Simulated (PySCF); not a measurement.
**BH₂F (charge −1): geometry relaxation**

System: BH₂F, charge −1, multiplicity 2, SMILES [BH2-]F.
Method: BP86/def2-SVP, UKS (PySCF 2.14.0).

The geometry comes from this level: GFN2-xTB. Figures and captions count atoms from 1; the log counts them from 0 in places.

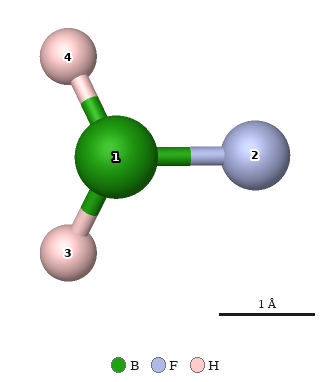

Fig. 1: The starting structure (ball-and-stick view, seen on its broad side; atoms are numbered from 1 in the order of the input).

## Results in brief

- outcome: converged
- total energy: −127.435284 hartree
- basis functions: 38
- ⟨S²⟩: 0.751
- hardware: 1 thread of Arm Neoverse V1, 24 GiB of memory available, shared host
- wall time: 29 s
- peak memory: 0.45 GiB

Also noted for this run: dipole of an ion depends on the origin.

## The input (input.py)
```python
from pyscf import gto, dft
from pyscf.geomopt.geometric_solver import kernel as optimise

mol = gto.Mole()
mol.atom = [
    ('B', (-0.086340, 0.304430, 0.102380)),
    ('F', (1.031910, -0.468820, 0.732960)),
    ('H', (-1.140340, -0.333670, 0.256190)),
    ('H', (0.194760, 0.498060, -1.091520)),
]
mol.charge = -1
mol.spin = 1
mol.max_memory = 1860
mol.verbose = 3
mol.basis = 'def2-svp'
mol.build()

myscf = dft.UKS(mol, xc='bp86')
myscf = myscf.density_fit(auxbasis='sto-3g')
myscf.grids.level = 4
myscf.conv_tol = 1e-10
converged, mol_eq = optimise(myscf, maxsteps=60, convergence_set='GAU_TIGHT')
print('converged:', converged)
print(mol_eq.tostring())

myscf.reset(mol_eq)
mol = mol_eq
myscf.kernel()
if not myscf.converged:
    myscf = myscf.newton().run(myscf.mo_coeff, myscf.mo_occ)
energy = myscf.e_tot
print('E = %.10f Eh' % energy)
```

Launched with:
```bash
OMP_NUM_THREADS=1 python input.py
```

## What the program printed
```
#|     Arguments passed to driver run_optimizer():      |#
convergence_set           GAU_TIGHT
customengine              <pyscf.geomopt.geometric_solver.PySCFEngine object>
maxiter                   60
----------------------------------------------------------
Custom engine selected.
Bonds will be generated from interatomic distances less than 1.20 times sum of covalent radii
12 internal coordinates being used (instead of 12 Cartesians)
Internal coordinate system (atoms numbered from 1):
Distance 1-2
Distance 1-3
Distance 1-4
Angle 2-1-3
Angle 2-1-4
Angle 3-1-4
Translation-X 1-4
Translation-Y 1-4
Translation-Z 1-4
Rotation-A 1-4
Rotation-B 1-4
Rotation-C 1-4
<class 'geometric.internal.Distance'> : 3
<class 'geometric.internal.Angle'> : 3
<class 'geometric.internal.TranslationX'> : 1
<class 'geometric.internal.TranslationY'> : 1
<class 'geometric.internal.TranslationZ'> : 1
<class 'geometric.internal.RotationA'> : 1
<class 'geometric.internal.RotationB'> : 1
<class 'geometric.internal.RotationC'> : 1
> ===== Optimization Info: ====
> Job type: Energy minimization
> Maximum number of optimization cycles: 60
> Initial / maximum trust radius (Angstrom): 0.100 / 0.300
> Convergence Criteria:
> Will converge when all 5 criteria are reached:
>  |Delta-E| < 1.00e-06
>  RMS-Grad  < 1.00e-05
>  Max-Grad  < 1.50e-05
>  RMS-Disp  < 4.00e-05
>  Max-Disp  < 6.00e-05
> === End Optimization Info ===

Geometry optimization cycle 1
Cartesian coordinates (Angstrom)
 Atom        New coordinates             dX        dY        dZ
   B  -0.086340   0.304430   0.102380    0.000000  0.000000  0.000000
   F   1.031910  -0.468820   0.732960    0.000000  0.000000  0.000000
   H  -1.140340  -0.333670   0.256190    0.000000  0.000000  0.000000
   H   0.194760   0.498060  -1.091520    0.000000  0.000000  0.000000

WARN: Mole.unit (angstrom) is changed to Bohr

WARN: HOMO -0.158169497253449 >= LUMO -0.158169497253451

converged SCF energy = -127.430058523791  <S^2> = 0.75098065  2S+1 = 2.0009804
--------------- DFUKS_Scanner gradients ---------------
         x                y                z
0 B     0.0155813752    -0.0103536870     0.0090793709
1 F    -0.0040889419     0.0064681649    -0.0000595023
2 H    -0.0215041880    -0.0078603398     0.0113941590
3 H     0.0099953870     0.0117618340    -0.0204195406
----------------------------------------------
cycle 1: E = -127.430058524  dE = -127.43  norm(grad) = 0.042429
Step    0 : Gradient = 2.121e-02/2.560e-02 (rms/max) Energy = -127.4300585238
Hessian Eigenvalues: 5.00000e-02 5.00000e-02 5.00000e-02 ... 2.18535e-01 2.18575e-01 3.25166e-01

Geometry optimization cycle 2
Cartesian coordinates (Angstrom)
 Atom        New coordinates             dX        dY        dZ
   B  -0.098296   0.374631   0.133823   -0.011956  0.070201  0.031443
   F   1.007923  -0.480139   0.702185   -0.023987 -0.011319 -0.030775
   H  -1.054796  -0.321568   0.188095    0.085544  0.012102 -0.068095
   H   0.145852   0.426399  -1.023860   -0.048908 -0.071661  0.067660
converged SCF energy = -127.434670328611  <S^2> = 0.75096928  2S+1 = 2.000969
--------------- DFUKS_Scanner gradients ---------------
         x                y                z
0 B     0.0024769525     0.0003218379     0.0026490088
1 F    -0.0094984742     0.0039101041    -0.0069673998
2 H     0.0050167174    -0.0011914434     0.0006581906
3 H     0.0020165299    -0.0030607293     0.0036891787
----------------------------------------------
cycle 2: E = -127.434670329  dE = -0.0046118  norm(grad) = 0.0148787
Step    1 : Displace = 8.933e-02/1.100e-01 (rms/max) Trust = 1.000e-01 (=) Grad = 7.439e-03/1.241e-02 (rms/max) E (change) = -127.4346703286 (-4.612e-03) Quality = 0.807
Hessian Eigenvalues: 5.00000e-02 5.00000e-02 5.00000e-02 ... 2.18555e-01 2.33426e-01 3.46317e-01

Geometry optimization cycle 3
Cartesian coordinates (Angstrom)
 Atom        New coordinates             dX        dY        dZ
   B  -0.091710   0.356079   0.128702    0.006586 -0.018552 -0.005121
   F   1.034106  -0.483610   0.725277    0.026183 -0.003471  0.023092
   H  -1.072094  -0.310794   0.179522   -0.017298  0.010773 -0.008574
   H   0.130016   0.438315  -1.034265   -0.015835  0.011916 -0.010405
converged SCF energy = -127.435256701846  <S^2> = 0.75097711  2S+1 = 2.0009769
--------------- DFUKS_Scanner gradients ---------------
         x                y                z
0 B     0.0013398445    -0.0020774906     0.0000478528
1 F    -0.0010881697     0.0011847174    -0.0003336011
2 H     0.0007134230     0.0009731313    -0.0006971016
3 H    -0.0009608731    -0.0000805274     0.0010094533
----------------------------------------------
cycle 3: E = -127.435256702  dE = -0.000586373  norm(grad) = 0.00356414
Step    2 : Displace = 2.566e-02/3.542e-02 (rms/max) Trust = 1.414e-01 (+) Grad = 1.782e-03/2.473e-03 (rms/max) E (change) = -127.4352567018 (-5.864e-04) Quality = 0.968
Hessian Eigenvalues: 4.99980e-02 5.00000e-02 5.00000e-02 ... 2.18555e-01 2.38570e-01 3.01222e-01

Geometry optimization cycle 4
Cartesian coordinates (Angstrom)
 Atom        New coordinates             dX        dY        dZ
   B  -0.093696   0.358367   0.127942   -0.001986  0.002288 -0.000761
   F   1.033788  -0.484426   0.723885   -0.000318 -0.000816 -0.001392
   H  -1.074070  -0.313554   0.183328   -0.001976 -0.002759  0.003806
   H   0.134114   0.439621  -1.037031    0.004098  0.001306 -0.002766
converged SCF energy = -127.435278316349  <S^2> = 0.75097871  2S+1 = 2.0009785
--------------- DFUKS_Scanner gradients ---------------
         x                y                z
0 B     0.0012421852    -0.0005001142     0.0009268606
1 F    -0.0007033509     0.0006285439    -0.0002930022
2 H    -0.0004858795    -0.0001973677    -0.0000873132
3 H    -0.0000479039     0.0000674878    -0.0005193963
----------------------------------------------
cycle 4: E = -127.435278316  dE = -2.16145e-05  norm(grad) = 0.00204624
Step    3 : Displace = 4.005e-03/5.156e-03 (rms/max) Trust = 2.000e-01 (+) Grad = 1.023e-03/1.629e-03 (rms/max) E (change) = -127.4352783163 (-2.161e-05) Quality = 1.079
Hessian Eigenvalues: 4.99015e-02 5.00000e-02 5.00000e-02 ... 2.18555e-01 2.81389e-01 3.04760e-01

Geometry optimization cycle 5
Cartesian coordinates (Angstrom)
 Atom        New coordinates             dX        dY        dZ
   B  -0.095206   0.359492   0.126872   -0.001510  0.001125 -0.001070
   F   1.034233  -0.485129   0.723106    0.000445 -0.000703 -0.000779
   H  -1.073570  -0.313836   0.183681    0.000500 -0.000282  0.000353
   H   0.134406   0.439562  -1.037017    0.000291 -0.000059  0.000014
converged SCF energy = -127.435283402524  <S^2> = 0.75097975  2S+1 = 2.0009795
--------------- DFUKS_Scanner gradients ---------------
         x                y                z
0 B     0.0003897286    -0.0001622942     0.0002900813
1 F    -0.0002831691     0.0002236960    -0.0001269572
2 H    -0.0001453240    -0.0000865002     0.0000220688
3 H     0.0000440738     0.0000233700    -0.0001579916
----------------------------------------------
cycle 5: E = -127.435283403  dE = -5.08618e-06  norm(grad) = 0.000682097
Step    4 : Displace = 1.192e-03/1.992e-03 (rms/max) Trust = 2.828e-01 (+) Grad = 3.410e-04/5.122e-04 (rms/max) E (change) = -127.4352834025 (-5.086e-06) Quality = 1.283
Hessian Eigenvalues: 4.90818e-02 5.00000e-02 5.00000e-02 ... 2.18555e-01 2.51537e-01 2.93525e-01

Geometry optimization cycle 6
Cartesian coordinates (Angstrom)
 Atom        New coordinates             dX        dY        dZ
   B  -0.095802   0.359987   0.126258   -0.000596  0.000495 -0.000614
   F   1.034826  -0.485589   0.722443    0.000592 -0.000461 -0.000664
   H  -1.073363  -0.313776   0.183358    0.000207  0.000060 -0.000323
   H   0.133849   0.439582  -1.037247   -0.000556  0.000020 -0.000230
converged SCF energy = -127.43528408361  <S^2> = 0.75098054  2S+1 = 2.0009803
--------------- DFUKS_Scanner gradients ---------------
         x                y                z
0 B     0.0000000351     0.0000036593     0.0000069528
1 F    -0.0000079425     0.0000050998     0.0000102675
2 H     0.0000018475    -0.0000042978     0.0000042845
3 H     0.0000117295    -0.0000064961     0.0000057764
----------------------------------------------
cycle 6: E = -127.435284084  dE = -6.81086e-07  norm(grad) = 2.25751e-05
Step    5 : Displace = 5.371e-04/7.699e-04 (rms/max) Trust = 3.000e-01 (+) Grad = 1.129e-05/1.460e-05 (rms/max) E (change) = -127.4352840836 (-6.811e-07) Quality = 1.019
Hessian Eigenvalues: 4.51405e-02 5.00000e-02 5.00000e-02 ... 2.18555e-01 2.49017e-01 2.94347e-01

Geometry optimization cycle 7
Cartesian coordinates (Angstrom)
 Atom        New coordinates             dX        dY        dZ
   B  -0.095849   0.359999   0.125996   -0.000047  0.000012 -0.000263
   F   1.034955  -0.485661   0.721873    0.000129 -0.000071 -0.000569
   H  -1.073389  -0.313758   0.183234   -0.000027  0.000018 -0.000124
   H   0.133535   0.439715  -1.037540   -0.000314  0.000134 -0.000293
converged SCF energy = -127.435284076547  <S^2> = 0.75098058  2S+1 = 2.0009803
--------------- DFUKS_Scanner gradients ---------------
         x                y                z
0 B    -0.0000129697     0.0000062531    -0.0000042101
1 F     0.0000067555    -0.0000035343     0.0000193810
2 H     0.0000045274     0.0000008030     0.0000018890
3 H     0.0000075876    -0.0000057174     0.0000103264
----------------------------------------------
cycle 7: E = -127.435284077  dE = 7.06294e-09  norm(grad) = 2.96715e-05
Step    6 : Displace = 2.784e-05/4.479e-05 (rms/max) Trust = 3.000e-01 (=) Grad = 1.484e-05/2.083e-05 (rms/max) E (change) = -127.4352840765 (+7.063e-09) Quality = -0.469
Poor-quality step dominated by net translation/rotation detected; will project out net forces and torques past this point.
Hessian Eigenvalues: 1.93418e-03 5.00000e-02 5.00000e-02 ... 2.18555e-01 2.90682e-01 4.42951e-01

Geometry optimization cycle 8
Cartesian coordinates (Angstrom)
 Atom        New coordinates             dX        dY        dZ
   B  -0.095873   0.359997   0.125777   -0.000024 -0.000002 -0.000218
   F   1.035047  -0.485707   0.721370    0.000091 -0.000047 -0.000503
   H  -1.073418  -0.313745   0.183130   -0.000029  0.000014 -0.000103
   H   0.133267   0.439835  -1.037799   -0.000269  0.000120 -0.000259
converged SCF energy = -127.435284072048  <S^2> = 0.75098056  2S+1 = 2.0009803
--------------- DFUKS_Scanner gradients ---------------
         x                y                z
0 B    -0.0000091912     0.0000021534    -0.0000030815
1 F     0.0000078121    -0.0000021979     0.0000212147
2 H     0.0000024376     0.0000022521     0.0000001757
3 H     0.0000050485    -0.0000045457     0.0000091706
----------------------------------------------
cycle 8: E = -127.435284072  dE = 4.49914e-09  norm(grad) = 2.74923e-05
Step    7 : Displace = 1.439e-05/1.555e-05 (rms/max) Trust = 1.392e-05 (-) Grad = 1.006e-05/1.373e-05 (rms/max) E (change) = -127.4352840720 (+4.499e-09) Quality = -0.183
Hessian Eigenvalues: 3.35340e-02 5.00000e-02 5.00000e-02 ... 2.18558e-01 2.81426e-01 3.87078e-01

Geometry optimization cycle 9
Cartesian coordinates (Angstrom)
 Atom        New coordinates             dX        dY        dZ
   B  -0.095867   0.359994   0.125778    0.000007 -0.000003  0.000001
   F   1.035048  -0.485709   0.721355    0.000001 -0.000001 -0.000015
   H  -1.073413  -0.313749   0.183148    0.000005 -0.000004  0.000018
   H   0.133254   0.439843  -1.037804   -0.000013  0.000008 -0.000005
converged SCF energy = -127.435284072383  <S^2> = 0.75098057  2S+1 = 2.0009803
--------------- DFUKS_Scanner gradients ---------------
         x                y                z
0 B    -0.0000076641     0.0000023036    -0.0000034650
1 F     0.0000059734    -0.0000018860     0.0000209967
2 H     0.0000025700     0.0000012410     0.0000011758
3 H     0.0000052365    -0.0000040040     0.0000087767
----------------------------------------------
cycle 9: E = -127.435284072  dE = -3.35461e-10  norm(grad) = 2.61947e-05
```

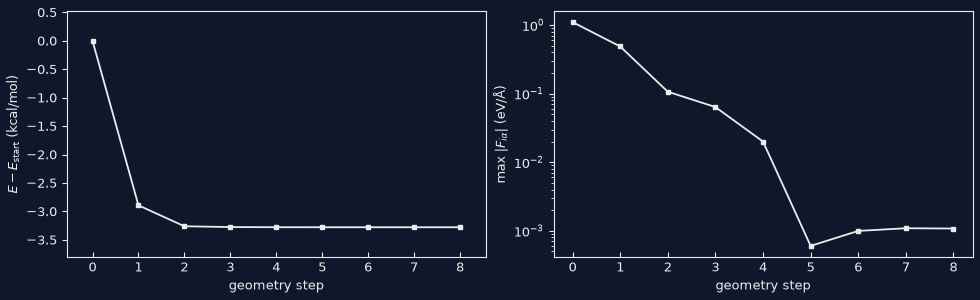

Fig. 2: Progress of the relaxation, step by step (steps are counted from 0).

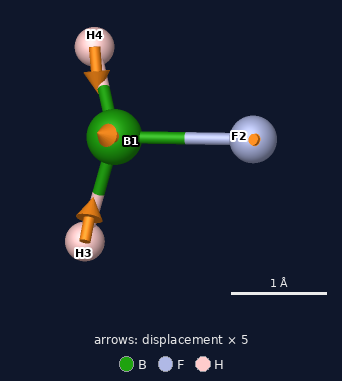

Fig. 3: The starting structure with the displacements as orange arrows, magnified 5 times (ball-and-stick view, seen at a tilt). The two geometries are laid on each other by the best rigid fit. The energy falls by 3.28 kcal/mol in 8 geometry steps. Largest force component: 1.1 eV/Å at the start, 0.0011 eV/Å at the end. The largest moves after the best rigid fit, 0.10 Å, are those of H3 and H4. Largest moves by element: H 0.10 Å, B 0.06 Å, F 0.02 Å. Among the contacts that change: B1–H3 1.242 → 1.189 Å, B1–F2 1.499 → 1.533 Å. Among the angles that change: H3–B1–H4 113.0° → 104.1°, F2–B1–H3 108.4° → 106.0°. (Atoms are counted from 1 in the order of the input.)

```
Step    8 : Displace = 6.892e-06/8.487e-06 (rms/max) Trust = 6.960e-06 (-) Grad = 8.936e-06/1.255e-05 (rms/max) E (change) = -127.4352840724 (-3.355e-10) Quality = 0.526
Hessian Eigenvalues: 3.35340e-02 5.00000e-02 5.00000e-02 ... 2.18558e-01 2.81426e-01 3.87078e-01
Converged! =D

converged: True
B          -0.09586650        0.35999387        0.12577784
F           1.03504762       -0.48570862        0.72135537
H          -1.07341305       -0.31374855        0.18314824
H           0.13325368        0.43984316       -1.03780356

WARN: HOMO -0.172544234136636 >= LUMO -0.172544234136635

converged SCF energy = -127.435284072384  <S^2> = 0.75098057  2S+1 = 2.0009803
E = -127.4352840724 Eh
```

## Trajectory as extended XYZ (Å, eV, eV/Å), 9 frames, from step=0 to step=8
```
4
Properties=species:S:1:pos:R:3:forces:R:3 step=0 energy=-3467.54854
B    -0.0863    0.3044    0.1024   -0.8012   0.5324  -0.4669
F     1.0319   -0.4688    0.7330    0.2103  -0.3326   0.0031
H    -1.1403   -0.3337    0.2562    1.1058   0.4042  -0.5859
H     0.1948    0.4981   -1.0915   -0.5140  -0.6048   1.0500
4
Properties=species:S:1:pos:R:3:forces:R:3 step=1 energy=-3467.67404
B    -0.0983    0.3746    0.1338   -0.1274  -0.0165  -0.1362
F     1.0079   -0.4801    0.7022    0.4884  -0.2011   0.3583
H    -1.0548   -0.3216    0.1881   -0.2580   0.0613  -0.0338
H     0.1459    0.4264   -1.0239   -0.1037   0.1574  -0.1897
4
Properties=species:S:1:pos:R:3:forces:R:3 step=2 energy=-3467.68999
B    -0.0917    0.3561    0.1287   -0.0689   0.1068  -0.0025
F     1.0341   -0.4836    0.7253    0.0560  -0.0609   0.0172
H    -1.0721   -0.3108    0.1795   -0.0367  -0.0500   0.0358
H     0.1300    0.4383   -1.0343    0.0494   0.0041  -0.0519
4
Properties=species:S:1:pos:R:3:forces:R:3 step=3 energy=-3467.69058
B    -0.0937    0.3584    0.1279   -0.0639   0.0257  -0.0477
F     1.0338   -0.4844    0.7239    0.0362  -0.0323   0.0151
H    -1.0741   -0.3136    0.1833    0.0250   0.0101   0.0045
H     0.1341    0.4396   -1.0370    0.0025  -0.0035   0.0267
4
Properties=species:S:1:pos:R:3:forces:R:3 step=4 energy=-3467.69072
B    -0.0952    0.3595    0.1269   -0.0200   0.0083  -0.0149
F     1.0342   -0.4851    0.7231    0.0146  -0.0115   0.0065
H    -1.0736   -0.3138    0.1837    0.0075   0.0044  -0.0011
H     0.1344    0.4396   -1.0370   -0.0023  -0.0012   0.0081
4
Properties=species:S:1:pos:R:3:forces:R:3 step=5 energy=-3467.69074
B    -0.0958    0.3600    0.1263    0.0000  -0.0002  -0.0004
F     1.0348   -0.4856    0.7224    0.0004  -0.0003  -0.0005
H    -1.0734   -0.3138    0.1834   -0.0001   0.0002  -0.0002
H     0.1338    0.4396   -1.0372   -0.0006   0.0003  -0.0003
4
Properties=species:S:1:pos:R:3:forces:R:3 step=6 energy=-3467.69074
B    -0.0958    0.3600    0.1260    0.0007  -0.0003   0.0002
F     1.0350   -0.4857    0.7219   -0.0003   0.0002  -0.0010
H    -1.0734   -0.3138    0.1832   -0.0002   0.0000  -0.0001
H     0.1335    0.4397   -1.0375   -0.0004   0.0003  -0.0005
4
Properties=species:S:1:pos:R:3:forces:R:3 step=7 energy=-3467.69074
B    -0.0959    0.3600    0.1258    0.0005  -0.0001   0.0002
F     1.0350   -0.4857    0.7214   -0.0004   0.0001  -0.0011
H    -1.0734   -0.3137    0.1831   -0.0001  -0.0001   0.0000
H     0.1333    0.4398   -1.0378   -0.0003   0.0002  -0.0005
4
Properties=species:S:1:pos:R:3:forces:R:3 step=8 energy=-3467.69074
B    -0.0959    0.3600    0.1258    0.0004  -0.0001   0.0002
F     1.0350   -0.4857    0.7214   -0.0003   0.0001  -0.0011
H    -1.0734   -0.3137    0.1831   -0.0001  -0.0001  -0.0001
H     0.1333    0.4398   -1.0378   -0.0003   0.0002  -0.0005
```
